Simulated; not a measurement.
**What do other settings change for twisted Zr2CO2 MXene alternating trilayer, 21.79° (105 atoms)?**

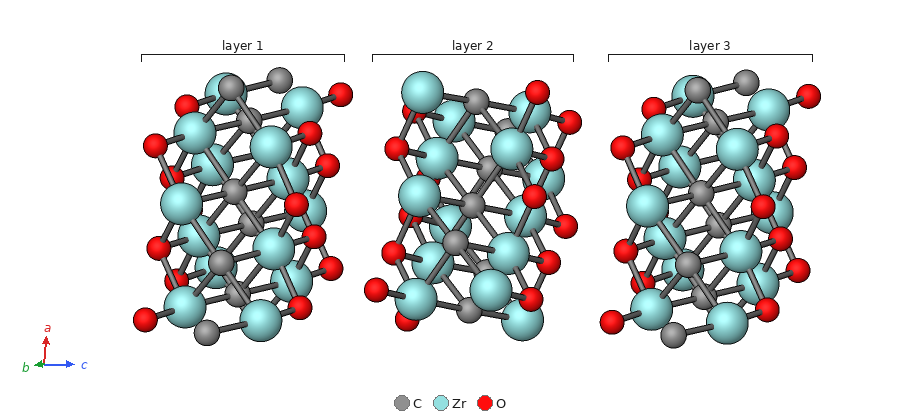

The cell (carbon grey, zirconium light teal, oxygen red). Some periodic images of atoms are drawn too.

The cell holds 105 atoms: 21 C, 42 Zr and 42 O. Its edges and angles: a = 8.757 Å, b = 8.757 Å, c = 31.490 Å, α = 90.0°, β = 90.0°, γ = 120.0°. It derives from Zr2CO2 (Zr2CO2 MXene). Zr2CO2 MXene (a = 3.31 Å) under Zr2CO2 MXene (a = 3.31 Å), alternating trilayer, commensurate cell of 7 unit cells a layer, twist 21.79 deg; facing planes 2.88, 2.81 Å apart; 12 Å of vacuum; layers as built, displaced by a Gaussian of 0.01 Å. Regions: layer 1, 35 atoms (7 C, 14 Zr and 14 O); layer 2, 35 atoms (7 C, 14 Zr and 14 O); layer 3, 35 atoms (7 C, 14 Zr and 14 O). Vacuum lies along c.

Geometry: as built.

Reference run: Kohn-Sham DFT, PBE+D3(BJ), PAW (set soft_2), plane waves, cutoff 420 eV, k-mesh 3×3×1, gaussian smearing of 0.025 eV.

* r.m.s. force component: 0.3237 eV/Å
* gap (highest filled to lowest empty level): 1.012 eV
* SCF cycles: 11
* time: 13 min on 4 threads of Arm Neoverse V1, shared host

Variants, in no order:
A. functional revPBE+D3(BJ)
B. cutoff 300 eV
C. support functions low
D. Γ point alone

**Question.** Rank the variants by how far their forces lie from the reference's, least first.

C, B, A, D.

```csv
variant,"Δ force, r.m.s. (meV/Å)",share of r.m.s. force (%)
C. support functions low,1.09,0.337
B. cutoff 300 eV,29.2,9.01
A. functional revPBE+D3(BJ),47.7,14.7
D. Γ point alone,79.3,24.5
```

[Logs are printed without paths, hosts, clocks, repeated set-up lines and the standing remarks that a program may print on its own settings, such as how far it seeks lower states.]

[Hosts, paths, dates, database ids (printed as entryN), source tags and the programs' standing remarks are cut or masked in the printed files.]
